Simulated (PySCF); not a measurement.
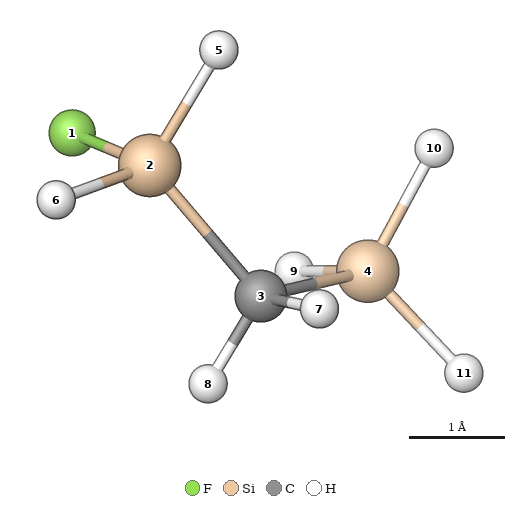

Fig. 1: The structure as given in the input (ball-and-stick view, seen at a tilt; atoms are numbered from 1 in the order of the input). Bond lengths as drawn: C–H 1.10 Å, C–Si 1.85 to 1.88 Å, F–Si 1.60 Å and H–Si 1.48 to 1.49 Å.

Excited-state calculation of CH$_{7}$FSi$_{2}$

The run: excited-state calculation of CH$_{7}$FSi$_{2}$, SMILES F[SiH2]C[SiH3]. Method and program: CIS/6-31+G**, RHF, C-PCM solvent acetone (PySCF 2.14.0).

The geometry comes from this level: PBE0-D4/def2-TZVP.

### Input file (calc.py)
```python
from pyscf import gto, scf, tdscf, solvent

mol = gto.Mole()
mol.atom = 'geometry.xyz'
mol.max_memory = 1860
mol.verbose = 4
mol.basis = '6-31+g**'
mol.charge = 0
mol.build()

mf = scf.RHF(mol)
mf = mf.density_fit(auxbasis='cc-pvtz-jkfit')
mf = mf.PCM()
mf.with_solvent.method = 'C-PCM'
mf.with_solvent.eps = 20.493
mf.kernel()

energy = mf.e_tot
print(f'total energy: {energy:.8f} hartree')

td = mf.TDA()
td.nstates = 6
td.kernel()
td.analyze()
roots = td.e * 27.211386
osc = td.oscillator_strength()
print('state   eV      nm      f')
for i, (w, f) in enumerate(zip(roots, osc), 1):
    print('%3d %9.4f %8.1f %9.5f' % (i, w, 1239.842 / w, f))
```

### File geometry.xyz
```
11

F     -1.629100     1.667400     0.202000
Si    -0.069200     1.498400     0.534400
C      0.349200    -0.305900     0.605500
Si    -0.157200    -1.306900    -0.899700
H      0.694000     2.172900    -0.545000
H      0.175700     2.177500     1.831400
H      1.437100    -0.385200     0.722600
H     -0.101300    -0.751100     1.498900
H     -1.636400    -1.388400    -0.995700
H      0.369900    -0.665700    -2.134100
H      0.392600    -2.686000    -0.812200
```

Machine: 1 thread of Intel Xeon @ 2.50GHz (Skylake/Cascade Lake), 189 GiB of memory available, shared host.

Launch command:
```bash
OMP_NUM_THREADS=1 python calc.py
```

### Log
```
PySCF version 2.14.0

[INPUT] num. atoms = 11
[INPUT] num. electrons = 50
[INPUT] charge = 0
[INPUT] spin (= nelec alpha-beta = 2S) = 0
[INPUT] symmetry False subgroup None
[INPUT] Mole.unit = angstrom
[INPUT] Symbol           X                Y                Z      unit          X                Y                Z       unit  Magmom
[INPUT]  1 F     -1.629100000000   1.667400000000   0.202000000000 AA   -3.078552829529   3.150929340100   0.381724677162 Bohr   0.0
[INPUT]  2 Si    -0.069200000000   1.498400000000   0.534400000000 AA   -0.130769047820   2.831565625048   1.009869640968 Bohr   0.0
[INPUT]  3 C      0.349200000000  -0.305900000000   0.605500000000 AA    0.659892362698  -0.578067221504   1.144229168424 Bohr   0.0
[INPUT]  4 Si    -0.157200000000  -1.306900000000  -0.899700000000 AA   -0.297064946782  -2.469683072194  -1.700186594271 Bohr   0.0
[INPUT]  5 H      0.694000000000   2.172900000000  -0.545000000000 AA    1.311469930448   4.106185896067  -1.029900737888 Bohr   0.0
[INPUT]  6 H      0.175700000000   2.177500000000   1.831400000000 AA    0.332024880086   4.114878636240   3.460844424528 Bohr   0.0
[INPUT]  7 H      1.437100000000  -0.385200000000   0.722600000000 AA    2.715725413612  -0.727922503182   1.365516097611 Bohr   0.0
[INPUT]  8 H     -0.101300000000  -0.751100000000   1.498900000000 AA   -0.191429256418  -1.419373292161   2.832510488111 Bohr   0.0
[INPUT]  9 H     -1.636400000000  -1.388400000000  -0.995700000000 AA   -3.092347830238  -2.623695751346  -1.881600302229 Bohr   0.0
[INPUT] 10 H      0.369900000000  -0.665700000000  -2.134100000000 AA    0.699009693477  -1.257990681123  -4.032864522434 Bohr   0.0
[INPUT] 11 H      0.392600000000  -2.686000000000  -0.812200000000 AA    0.741906476504  -5.075804370582  -1.534835558372 Bohr   0.0

nuclear repulsion = 223.324481382016
number of shells = 57
number of NR pGTOs = 221
number of NR cGTOs = 115
basis = 6-31+g**
ecp = {}

******** <class 'pyscf.solvent._attach_solvent.PCMDFRHF'> ********
method = PCMDFRHF
initial guess = minao
damping factor = 0
level_shift factor = 0
DIIS = <class 'pyscf.scf.diis.CDIIS'>
diis_start_cycle = 1
diis_space = 8
diis_damp = 0
SCF conv_tol = 1e-09
SCF conv_tol_grad = None
SCF max_cycles = 50
direct_scf = False
******** <class 'pyscf.solvent.pcm.PCM'> (In testing) ********

WARN: PCM is an experimental feature. It is still in testing.
Features and APIs may be changed in the future.

lebedev_order = 29 (302 grids per sphere)
eps = 20.493
frozen = False
Set gradient conv threshold to 3.16228e-05
Initial guess from minao.
******** <class 'pyscf.df.df.DF'> ********
auxbasis = cc-pvtz-jkfit
PCM E_diel = -0.000367353994181373
Solvent Energy = -0.000367353994181373
init E= -719.212084218277
  HOMO = -0.31346362479528  LUMO = 0.0445151923489413  gap/eV = 9.74110
PCM E_diel = -0.00764838454457971
Solvent Energy = -0.00764838454457971
cycle= 1 E= -719.233163400566  delta_E= -0.0211  |g|= 0.481  |ddm|= 2.62
  HOMO = -0.445880184483363  LUMO = 0.063286795659355  gap/eV = 13.85514
PCM E_diel = -0.00455081996944557
Solvent Energy = -0.00455081996944557
cycle= 2 E= -719.28683946434  delta_E= -0.0537  |g|= 0.254  |ddm|= 0.591
  HOMO = -0.43314814296185  LUMO = 0.0651961441587612  gap/eV = 13.56064
PCM E_diel = -0.00522537073572438
Solvent Energy = -0.00522537073572438
cycle= 3 E= -719.297930089819  delta_E= -0.0111  |g|= 0.0529  |ddm|= 0.167
  HOMO = -0.431315177302191  LUMO = 0.0663193101963406  gap/eV = 13.54132
PCM E_diel = -0.00510398839905415
Solvent Energy = -0.00510398839905415
cycle= 4 E= -719.298959624091  delta_E= -0.00103  |g|= 0.00675  |ddm|= 0.0904
  HOMO = -0.433679659579914  LUMO = 0.0662065213507108  gap/eV = 13.60260
PCM E_diel = -0.00509577678604224
Solvent Energy = -0.00509577678604224
cycle= 5 E= -719.298987435561  delta_E= -2.78e-05  |g|= 0.00143  |ddm|= 0.0215
  HOMO = -0.433899784617977  LUMO = 0.0662031788859951  gap/eV = 13.60849
PCM E_diel = -0.00509154628050647
Solvent Energy = -0.00509154628050647
cycle= 6 E= -719.298989045354  delta_E= -1.61e-06  |g|= 0.000308  |ddm|= 0.00598
  HOMO = -0.433934910442732  LUMO = 0.0662039563939425  gap/eV = 13.60947
PCM E_diel = -0.0050895661116554
Solvent Energy = -0.0050895661116554
cycle= 7 E= -719.298989123381  delta_E= -7.8e-08  |g|= 6.47e-05  |ddm|= 0.00133
  HOMO = -0.433944222057736  LUMO = 0.0662033272532225  gap/eV = 13.60971
PCM E_diel = -0.00508868769436736
Solvent Energy = -0.00508868769436736
cycle= 8 E= -719.29898912657  delta_E= -3.19e-09  |g|= 1.46e-05  |ddm|= 0.000246
  HOMO = -0.433941492269071  LUMO = 0.0662034356628798  gap/eV = 13.60964
PCM E_diel = -0.00508849618027414
Solvent Energy = -0.00508849618027414
cycle= 9 E= -719.298989126705  delta_E= -1.35e-10  |g|= 5.25e-06  |ddm|= 3.96e-05
  HOMO = -0.433943114711996  LUMO = 0.0662033766186658  gap/eV = 13.60968
```

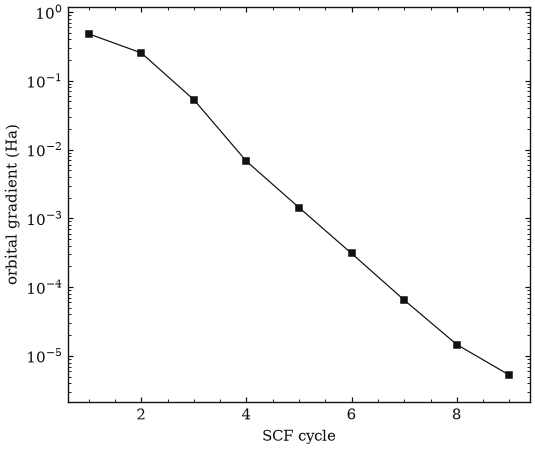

Fig. 2: Convergence of the self-consistent field: orbital gradient against the SCF cycle. The residual falls at every step.

```
PCM E_diel = -0.0050884370412082
Solvent Energy = -0.0050884370412082
Extra cycle  E= -719.298989126717  delta_E= -1.23e-11  |g|= 2.4e-06  |ddm|= 1.21e-05
converged SCF energy = -719.298989126717
total energy: -719.29898913 hartree

******** <class 'pyscf.solvent._attach_solvent.PCMTDA'> for <class 'pyscf.solvent._attach_solvent.PCMDFRHF'> ********
nstates = 6 singlet
deg_eia_thresh = 1.000e-03
wfnsym = None
conv_tol = 1e-05
eigh lindep = 1e-12
eigh level_shift = 0
eigh max_cycle = 100

Solvent model for TDDFT:
******** <class 'pyscf.solvent.pcm.PCM'> (In testing) ********

WARN: PCM is an experimental feature. It is still in testing.
Features and APIs may be changed in the future.

lebedev_order = 29 (302 grids per sphere)
eps = 1.78
frozen = False
TDDFT non-equilibrium solvation with eps=1.78
Excitation energies (eV)
[9.10401243 9.14934938 9.40117745 9.53271122 9.68018002 9.81014657]

** Singlet excitation energies and oscillator strengths **
      25 -> 26       -0.59887
      25 -> 29       -0.12723
      25 -> 36        0.16881
      25 -> 37        0.10454
      25 -> 39        0.11835
      25 -> 26       -0.13002
      25 -> 27       -0.51634
      25 -> 32       -0.12982
      25 -> 36       -0.31735
      22 -> 27        0.27534
      22 -> 28        0.17574
      22 -> 36        0.24326
      24 -> 26       -0.18054
      24 -> 27        0.32683
      24 -> 28        0.12186
      24 -> 36        0.26279
      25 -> 27       -0.10390
      22 -> 26        0.10645
      22 -> 30       -0.13170
      24 -> 26       -0.50181
      24 -> 27       -0.20161
      24 -> 39        0.16302
      25 -> 28        0.14390
      25 -> 30       -0.11563
      21 -> 27        0.10340
      21 -> 28       -0.14551
      22 -> 26        0.11629
      22 -> 27       -0.13079
      24 -> 27        0.12564
      24 -> 28       -0.24564
      25 -> 26        0.11096
      25 -> 28        0.24688
      25 -> 29       -0.30631
      25 -> 30        0.19011
      25 -> 31        0.16822
      25 -> 41       -0.13903
      23 -> 26       -0.49055
      23 -> 27        0.13537
      23 -> 28       -0.15927
      23 -> 30        0.12662
      23 -> 32       -0.15521
      23 -> 33        0.25723
      23 -> 39        0.12365

** Transition electric dipole moments (AU) **
state          X           Y           Z        Dip. S.      Osc.
  1         0.2330     -0.2492     -0.0230      0.1169      0.0261
  2        -0.0285      0.8235      0.5038      0.9327      0.2091
  3        -0.1439      0.4161     -0.1427      0.2142      0.0493
  4         0.0066      0.3329     -0.1188      0.1249      0.0292
  5        -0.1548      1.1325      0.4243      1.4867      0.3526
  6         0.8510      0.3283     -0.3163      0.9320      0.2240

** Transition velocity dipole moments (imaginary part, AU) **
state          X           Y           Z        Dip. S.      Osc.
  1         0.0684     -0.0592     -0.0045      0.0082      0.0164
  2        -0.0140      0.2493      0.1494      0.0847      0.1679
  3        -0.0522      0.1267     -0.0250      0.0194      0.0374
  4         0.0048      0.1050     -0.0297      0.0119      0.0227
  5        -0.0616      0.4023      0.1339      0.1835      0.3440
  6         0.2770      0.1055     -0.1018      0.0982      0.1816

** Transition magnetic dipole moments (imaginary part, AU) **
state          X           Y           Z
  1         0.9231     -0.0702      0.1192
  2         1.3359      0.8122     -1.2295
  3         0.2785     -1.2606     -0.5625
  4        -0.2963     -0.1857      0.7717
  5         0.0928      0.0225      0.2533
  6        -0.9439      1.1761     -1.2453
state   eV      nm      f
  1    9.1040    136.2   0.02607
  2    9.1493    135.5   0.20908
  3    9.4012    131.9   0.04933
  4    9.5327    130.1   0.02918
  5    9.6802    128.1   0.35258
  6    9.8101    126.4   0.22401
```

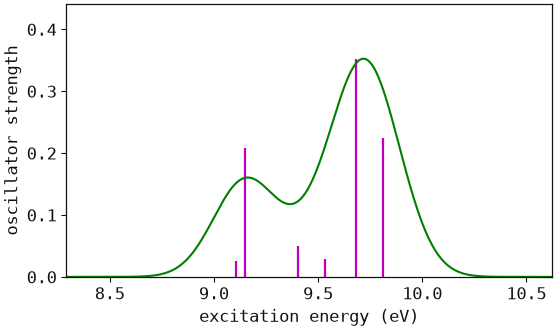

Fig. 3: Computed excitations as sticks (degenerate states added up, dark ones marked on the axis), with a Gaussian envelope of 0.35 eV full width at half maximum, scaled to the tallest. Of the 6 states the lowest lies at 9.10 eV (f = 0.026); the strongest line is at 9.68 eV, or 128 nm (f = 0.353).

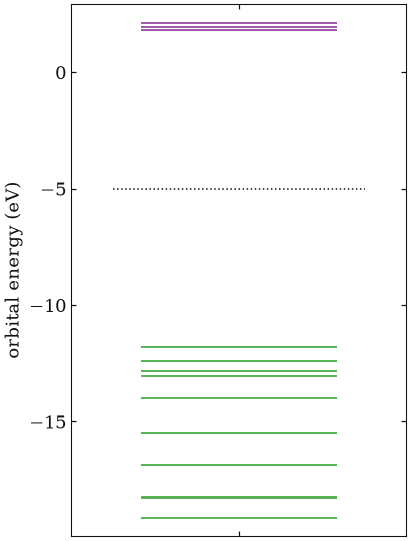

Fig. 4: Orbital energies near the frontier (SCF reference); the dotted line parts filled from empty levels, and levels within 0.02 eV of each other stand side by side. Highest filled −11.81 eV, lowest empty 1.80 eV, 13.61 eV apart.

### Results in brief

```csv
quantity,value
outcome,converged
total energy,−719.298989 hartree
solvation energy,−0.005088 hartree
basis functions,115
HOMO of the SCF reference,−11.81 eV
LUMO of the SCF reference,1.80 eV
lowest excitation,9.10 eV
wall time,4.6 min
peak memory,0.52 GiB
```
